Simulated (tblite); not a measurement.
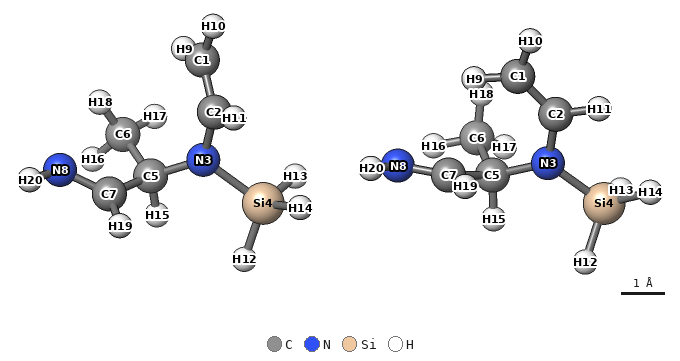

Two geometries of C5H12N2Si, drawn at one scale. One is the start of a relaxation, the other its converged end. A ball-and-stick model, seen at a tilt.

The calculation used GFN2-xTB geometry optimisation, gas phase (tblite). 

### Which one is relaxed?

The right one is the relaxed one. Over 212 geometry steps the energy falls by 20.6 kcal/mol. H9 moves most after the best rigid fit: 1.91 Å. By element the largest moves are H 1.91 Å, C 0.95 Å, N 0.27 Å, Si 0.16 Å. Among the contacts that change: N3–Si4 1.801 → 1.733 Å, C7–N8 1.307 → 1.254 Å, C2–N3 1.430 → 1.382 Å, C6–H16 1.131 → 1.086 Å. Bond angles that change, for instance: C5–C7–H19 121.9° → 113.4°, C2–N3–C5 126.5° → 118.6°, N3–C2–H11 119.6° → 112.3°. Groups turn about C2–N3 by about 55°, C5–C6 by about 25°, C5–C7 by about 25°. The run took 1.5 s on 1 thread of Intel(R) Xeon(R) 6975P-C (shared host).
